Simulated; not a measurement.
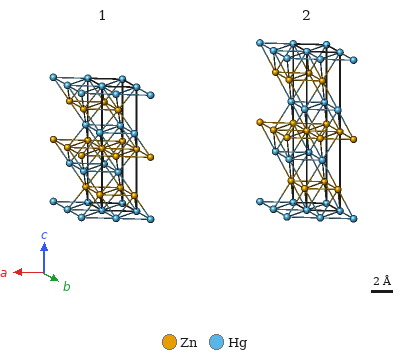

Two geometries of crystalline ZnHg (a generated structure, set up in R-3m), drawn at one scale. One is the start of a relaxation, the other its converged end. Style: ball-and-stick. Shown: the conventional cell (3 times the calculation's cell), repeated 2 × 2 × 1 with one cell outlined, from a free direction. Lengths and directions refer to the drawn axes.

Computed with an electronic-structure code, DFT PBE, scalar-relativistic, plane waves, PAW. Settings: plane-wave cutoff 420 eV; k-point mesh 15 × 15 × 15; occupations gaussian; smearing width 0.1 eV; no spin polarisation; cell and atoms relaxed; force threshold 0.005 eV/Å; at most 80 steps.

> Which geometry has the lower energy?

Structure 1 is the relaxed one. After 8 accepted moves (9 points after the start) the energy has fallen by 0.262 eV per cell of the calculation. All forces vanish by symmetry, so only the cell relaxes. Pressure: −3.54 GPa at the start and −0.02 GPa at the end. The SCF was repeated once at an unchanged geometry on a basis and grid sized afresh for the cell, which shifted the energy by 1.3 meV per cell of the calculation at most. The atoms keep their places relative to the cell (all moves are under 0.005 Å). The volume changes by −15.6 %, with a = b 3.276 → 3.402 Å (+3.8 %), c 16.050 → 12.561 Å (−21.7 %). Among the contacts that change: Hg–Zn 3.276 → 2.871 Å, Hg–Hg 3.276 → 3.402 Å, Zn–Zn 3.276 → 3.402 Å. The space group stays R-3m (No. 166).

Run time: the PBE cell relaxation behind this (2 atoms in its input) took 4 min of wall time on one thread (processor not recorded). The program was a development build.
